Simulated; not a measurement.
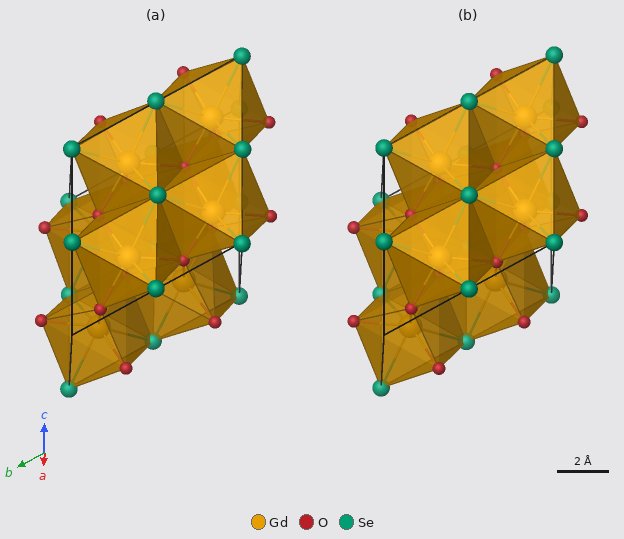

The structure of solid Gd2SeO2 (a generated structure, set up in P1) before (left) and after (right) a relaxation, at one scale.

The picture is a polyhedral view of the cell of the calculation, seen from a free direction.

Method: DFT PBEsol+U, scalar-relativistic, plane waves, PAW.

Input
```yaml
crystal:
  lattice:
    - [0.0, 0.0, -6.8269547328]
    - [7.7244889848, -1.0e-10, 0.0]
    - [-3.8622444925, -6.6896036921, 0.0]
  atoms:
    - { symbol: Gd, position: [0.7138660864, 0.8308108414, 0.1609104732], spin: 7.53 }
    - { symbol: Gd, position: [0.7086703773, 0.330963168, 0.1598385336], spin: 7.53 }
    - { symbol: Gd, position: [0.7066186813, 0.832764254, 0.6638284554], spin: 7.53 }
    - { symbol: Gd, position: [0.7120243225, 0.3401264015, 0.6784440168], spin: 7.53 }
    - { symbol: Gd, position: [0.2926785331, 0.1644554993, 0.3237574019], spin: 7.53 }
    - { symbol: Gd, position: [0.2842750405, 0.6616073678, 0.32850667], spin: 7.53 }
    - { symbol: Gd, position: [0.3004280335, 0.1742953961, 0.8368666348], spin: 7.53 }
    - { symbol: Gd, position: [0.2850616984, 0.6623669561, 0.8319353878], spin: 7.53 }
    - { symbol: O, position: [0.3783859359, 0.8264430727, 0.159052665] }
    - { symbol: O, position: [0.3629284516, 0.3397515315, 0.1755551663] }
    - { symbol: O, position: [0.373181759, 0.8367901358, 0.6639533527] }
    - { symbol: O, position: [0.3621664706, 0.3315244677, 0.669551612] }
    - { symbol: O, position: [0.6244125033, 0.16968511, 0.3368899894] }
    - { symbol: O, position: [0.6176261281, 0.6715018442, 0.3295731037] }
    - { symbol: O, position: [0.6216584641, 0.1490851754, 0.8216581668] }
    - { symbol: O, position: [0.6359728263, 0.6717347855, 0.8385848985] }
    - { symbol: Se, position: [-0.0100087802, 0.4955826819, 0.4942293057] }
    - { symbol: Se, position: [-0.0009383654, -0.0025270262, 0.4942793912] }
    - { symbol: Se, position: [0.0066620572, 0.5066058207, 1.0060465972] }
    - { symbol: Se, position: [-0.0010877093, 0.0011107166, 0.9930699108] }
basis:
  ecutwfc: 420
  xc_grid: 2
kpoints:
  mp_grid: { grid: [2, 2, 2], shift: [0.0, 0.0, 0.0] }
hamiltonian:
  xc: pbesol
  hubbard: { sites: [{ species: Gd, l: f, u_eff: 5.0 }] }
scf:
  occupations: { method: gaussian, width: 0.02 }
  lower_state_search: "off"
output:
  forces: true
  stress: false
  eigenvalues: true
  populations: true
magnetization:
  spin_polarized: true
relax:
  adjacent_minimum: "off"
  f_tol: 0.03
  max_steps: 25
```

Command:
```bash
dft run input.yaml --threads 8 --pin off --max-ram 14336MiB --backend cpu --events-out ev --progress --plain --runs-dir out
```

**Summarise the run.**

Over 2 accepted moves (4 points after the start) the energy falls by 27.5 meV per atom. The largest force component goes from 1.5 to 0.003 eV/Å. The line search rejected the trial step at point 1 of the run. 1 step only repeated the SCF at the same geometry. The largest move is that of O15, 0.12 Å roughly along [1 3 2]. By element the largest moves are O 0.12 Å, Gd 0.10 Å, Se 0.08 Å. The cell stays as it was. Near-neighbour distances that change, for instance: Gd2–Gd7 3.527 → 3.643 Å, Gd3–O15 2.194 → 2.304 Å, Gd6–Se19 2.872 → 2.977 Å, Gd7–Se18 3.080 → 2.977 Å. Bond angles that change, for instance: Gd2–O15–Gd4 107.1° → 113.9°, Gd2–O10–Gd7 98.1° → 104.6°, Gd3–O15–Gd7 109.7° → 104.6°. The space group (tolerance 0.01 Å) goes from P1 (No. 1) to P-3m1 (No. 164). Cost: 77 s on 8 threads of Arm Neoverse V1, on a shared host, peak memory 2.8 GiB.
